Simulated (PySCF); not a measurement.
# EPR calculation, with input and output: C5H11AsB

System: C5H11AsB, multiplicity 2.
Method: UKS B3LYP, def2-TZVP-core on As, pcH-1 on B C H, non-relativistic, mean-field spin-orbit, GIAO (PySCF 2.14.0).

It belongs to a series of runs on one base structure; here: H removed from sp3 C.

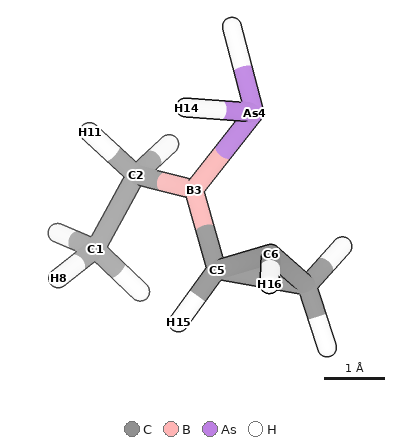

**Figure 1.** The structure as given in the input (stick view, seen at a tilt; atoms are numbered from 1 in the order of the input). Bond lengths as drawn: As–B 2.01 Å, As–H 1.50 to 1.57 Å, B–C 1.55 to 1.57 Å, C–C 1.46 to 1.54 Å and C–H 1.08 to 1.10 Å.

### Results in brief

```tsv
quantity	value
outcome	converged
total energy	−2457.841430 hartree
⟨S²⟩	0.758
isotropic g	2.0033
hardware	1 CPU thread, shared host
wall time	4.7 min
peak memory	1.5 GiB
```

### The input
```
{"job": {"kind": "epr", "basis": "pcH-1"}, "charge": 0, "multiplicity": 2}
C     -1.546313    -1.911594    -0.399433
C     -1.561211    -0.392830    -0.593257
B     -0.301540     0.391768    -0.081771
As     0.093682     2.365042    -0.002487
C      0.979546    -0.162412     0.597010
C      1.878892     0.970098     0.975130
C      2.246645     0.181426    -0.199326
H     -1.485981    -2.159480     0.658249
H     -0.687554    -2.351144    -0.902442
H     -2.449296    -2.366389    -0.803561
H     -2.457055     0.015197    -0.108175
H     -1.700760    -0.175909    -1.659761
H     -1.181946     3.079179    -0.568946
H     -0.502109     2.467613     1.365424
H      1.016662    -1.081778     1.175910
H      2.464867     1.039453     1.875843
H      2.102926     0.605034    -1.190262
H      3.081786    -0.506956    -0.149801
```

The first line tells a small driver script what to run in PySCF; the rest is the geometry in Å.

Launch command:
```bash
OMP_NUM_THREADS=1 python <driver script> task.json out
```

### What the program printed
```
UKS, coarse grid
  cycle   1  E = -2457.74147159  |g| = 1.39e+00
  cycle   2  E = -2457.68854119  |g| = 7.51e-01
  cycle   3  E = -2457.76290952  |g| = 4.30e-01
  cycle   4  E = -2457.83592854  |g| = 9.36e-02
  cycle   5  E = -2457.84111548  |g| = 2.14e-02
  cycle   6  E = -2457.84135221  |g| = 9.01e-03
  cycle   7  E = -2457.84140490  |g| = 2.75e-03
  cycle   8  E = -2457.84140883  |g| = 1.66e-03
  cycle   9  E = -2457.84141187  |g| = 4.17e-04
UKS, final grid
  cycle   1  E = -2457.84142977  |g| = 4.15e-04
  cycle   2  E = -2457.84142972  |g| = 5.67e-04
  cycle   3  E = -2457.84142987  |g| = 5.39e-05
  cycle   4  E = -2457.84142988  |g| = 3.05e-05
  cycle   5  E = -2457.84142988  |g| = 1.61e-05
E = -2457.84142988 Eh   <S^2> = 0.7576 (exact 0.7500)
g shifts (ppm)      1          2          3
  rmc          -162       -162       -162
  gc             41          8        -27
  oz_so       -1648       1289       3701
  total       -1768       1135       3512
hyperfine (MHz)  atom isotope    a_iso     a_fc   dipolar eigenvalues
    0   13C      -0.19      -0.19     -0.29      0.05      0.24
    1   13C      -2.96      -2.95     -0.41     -0.14      0.55
    2   11B      13.43      13.46     -3.10     -1.72      4.82
    3  75As     583.95     586.12    -66.71     -8.57     75.28
    4   13C      -3.27      -3.28     -5.15     -1.45      6.60
    5   13C     356.14     356.20    -60.81    -57.21    118.03
    6   13C     -17.83     -17.85     -3.57     -0.95      4.52
    7    1H       0.02       0.03     -0.71     -0.60      1.30
    8    1H       0.54       0.54     -0.70     -0.63      1.33
    9    1H      -0.17      -0.17     -0.47     -0.37      0.83
   10    1H       1.95       1.95     -0.92     -0.43      1.35
   11    1H       0.44       0.45     -0.87     -0.53      1.40
   12    1H     217.86     217.80     -1.39     -0.33      1.71
   13    1H      -3.67      -3.68     -4.43     -0.09      4.52
   14    1H      36.63      36.62     -4.60     -1.66      6.26
   15    1H       6.14       6.13    -26.02     -4.84     30.85
   16    1H      44.26      44.25     -4.60     -2.51      7.12
   17    1H      24.19      24.18     -4.50     -1.55      6.05
```

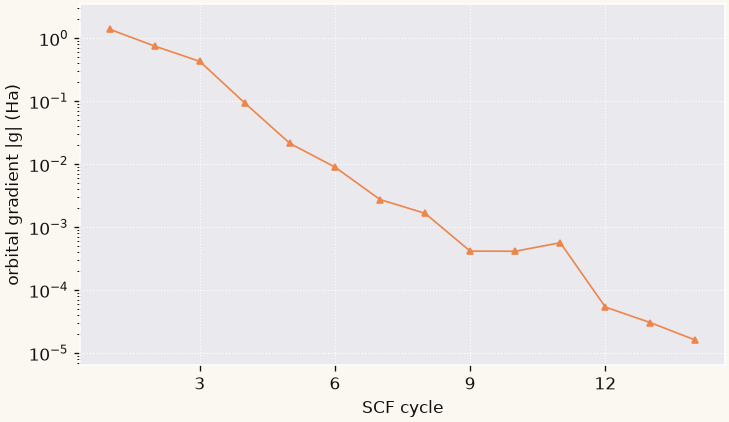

**Figure 2.** Convergence of the self-consistent field: orbital gradient |g| against the SCF cycle. All cycles printed in the log are drawn one after another.

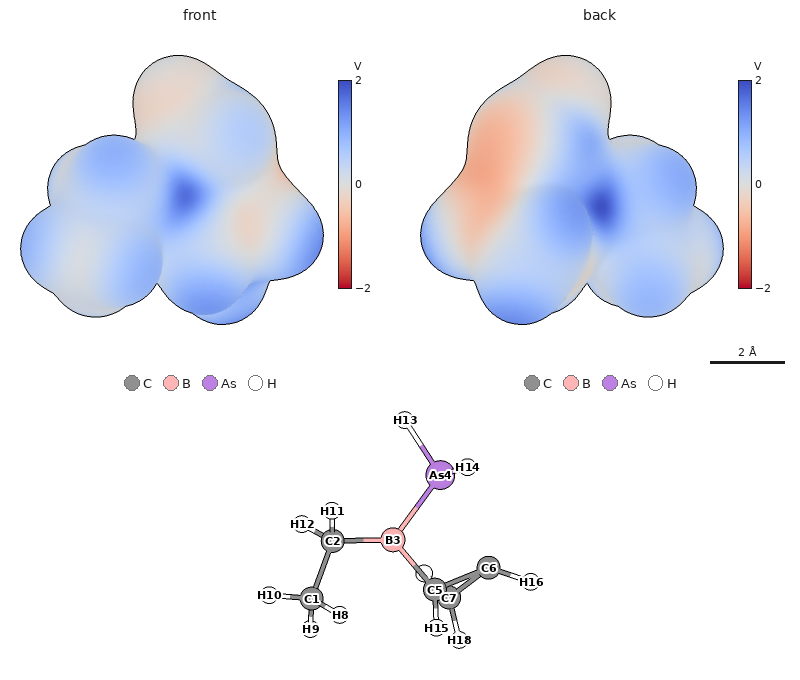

**Figure 3.** The molecular electrostatic potential painted on the density surface at 0.004 e/bohr³, seen at a tilt and from behind; the colour scale runs from red (negative) to blue (positive). The bare structure is drawn below in the same view.

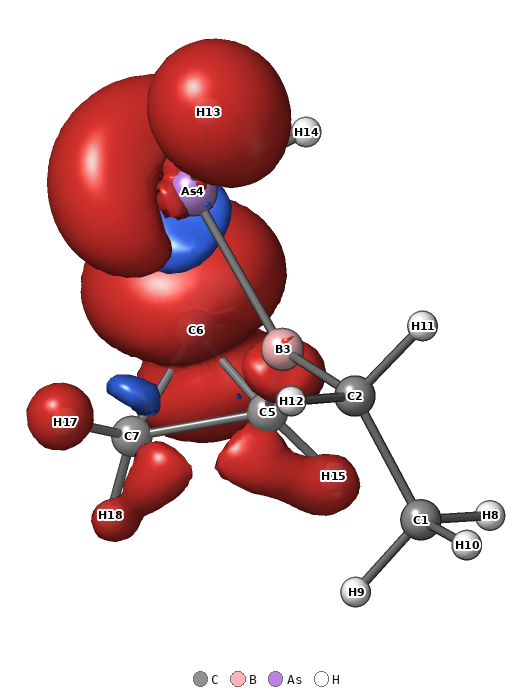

**Figure 4.** Isosurfaces of the spin density at +0.015 (red) and −0.015 e/Å³ (blue), seen at an oblique angle. The unpaired spin (1 electron) lies mostly on C6 (about 0.5), As4 (about 0.2) and H13 (about 0.1), in electrons by Hirshfeld's partition.

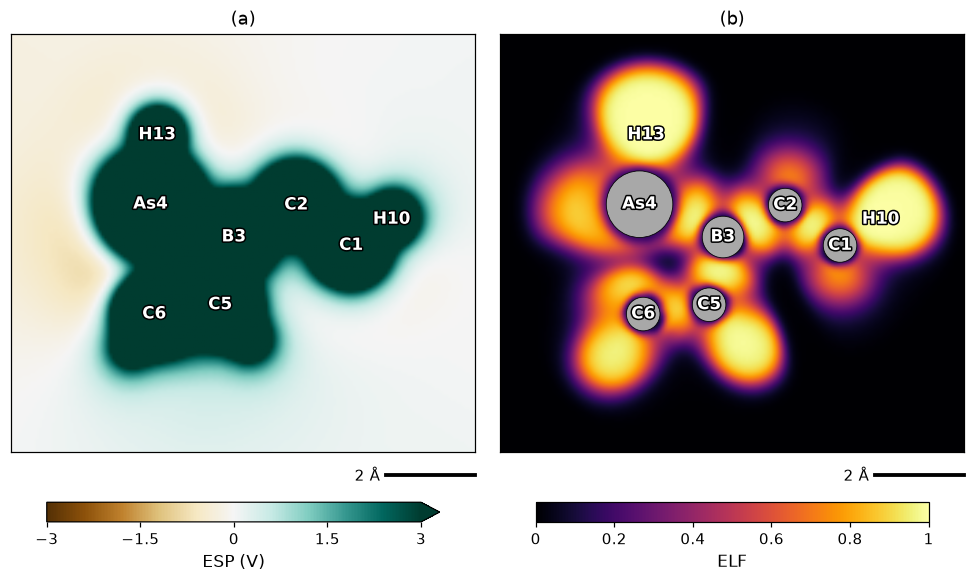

**Figure 5.** (a) electrostatic potential; (b) ELF on the plane of atoms B3, C5 and C6. Grey discs, where drawn, cover atomic cores. Atoms in the plane: C, B, As and H. C–B (1.55 Å): the ELF peaks at about 0.95 between the atoms, as expected for localised, shared-pair bonding. C–H (1.09 Å): the ELF climbs to about 1 towards the hydrogen, as it does in any bond to H; a covalent bond by its length. C–C (1.53 Å): the ELF peaks at about 0.95 between the atoms, which marks a shared electron pair.

Hardware used: one thread of Arm Neoverse V2. The machine was shared with other jobs.
